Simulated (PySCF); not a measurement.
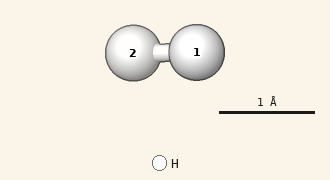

The structure as given in the input (ball-and-stick view, seen at a tilt; atoms are numbered from 1 in the order of the input).

## Frequency calculation of H₂

The run: frequency calculation of H₂. Method and program: RKS PBE0-D4/def2-TZVP, density fitting (PySCF 2.14.0).

The geometry comes from this level: PBE0-D4/def2-TZVP.

**Input**
```python
import json, numpy as np
from pyscf import gto, scf, dft, mp, cc
EV, BOHR = 27.211386245988, 0.529177210903
mol = gto.M(atom="""
H 0.696728 0.272058 -1.619289
H 0.961162 -0.365590 -1.336330
""", basis="def2-tzvp", charge=0, spin=0, max_memory=7225, verbose=0)
def mean_field(mol, dm=None):
    mf = dft.RKS(mol, xc="pbe0").density_fit()
    mf.conv_tol = 1e-9; mf.grids.level = 4
    mf.kernel(dm0=dm)
    if not mf.converged: mf = mf.newton().run(mf.mo_coeff, mf.mo_occ)
    assert mf.converged
    return mf
def d4(mol):
    from pyscf.dispersion.dftd4 import DFTD4Dispersion
    real = gto.M(atom=[(mol.atom_pure_symbol(i), mol.atom_coord(i)) for i in range(2)], unit='B', charge=mol.charge, spin=None, basis='def2-svp', verbose=0)
    r = DFTD4Dispersion(real, xc="pbe0", atm=True).get_dispersion(grad=True); return r["energy"], r["gradient"]
def energy_and_gradient(mol, dm=None):
    mf = mean_field(mol, dm); e, g = d4(mol)
    return mf, (mf.e_tot + e) * EV, (mf.nuc_grad_method().kernel()[:2] + g) * EV / BOHR
out = {}
from pyscf.hessian import thermo
mf = mean_field(mol); n = mol.natm; h = mf.Hessian().kernel(); x0 = mol.atom_coords()
for i in range(n):
    for a in range(3):
        g = []
        for s in (1, -1):
            x = x0.copy(); x[i, a] += s * 0.005; g.append(d4(mol.set_geom_(x, unit='B', inplace=False))[1])
        h[i, :, a, :] += (g[0] - g[1]) / 0.01
w = thermo.harmonic_analysis(mol, h, imaginary_freq=False)['freq_wavenumber']; r = w[w > 0] * 1.239842e-4; T = [298.15, 498.15, 698.15, 898.15]
print("Vibrations: " + " ".join(f"{a:.2f}" for a in w) + f" cm⁻¹, zero-point energy {r.sum() / 2:.6f} eV")
A = [r.sum() / 2 + 8.617333e-5 * t * np.log(1 - np.exp(-r / 8.617333e-5 / t)).sum() for t in T]
out.update(energy=(mf.e_tot + d4(mol)[0]) * EV, converged=True, hessian=(h.transpose(0, 2, 1, 3).reshape(3 * n, -1) * EV / BOHR**2).round(5).tolist(), temperatures=T, free_energy=A)
out['s2'] = mf.spin_square()[0]; out['nelec'] = mol.nelec
print(f"Total energy {out['energy']:.6f} eV, <S^2> {out['s2']:.4f}")
json.dump(out, open("out.json", "w"), default=float)
```

Machine: 4 threads of AMD EPYC, 23 GiB of memory available, shared host.

Launched with:
```bash
OMP_NUM_THREADS=4 python run.py
```

**Output**
```
Vibrations: 4411.29 cm⁻¹, zero-point energy 0.273465 eV
Total energy -31.790800 eV, <S^2> 0.0000
```

**Summary**

- outcome: converged
- total energy: −31.7908 eV
- wall time: 1.1 s (CPU time 2.1 s)
- peak memory: 0.2 GiB
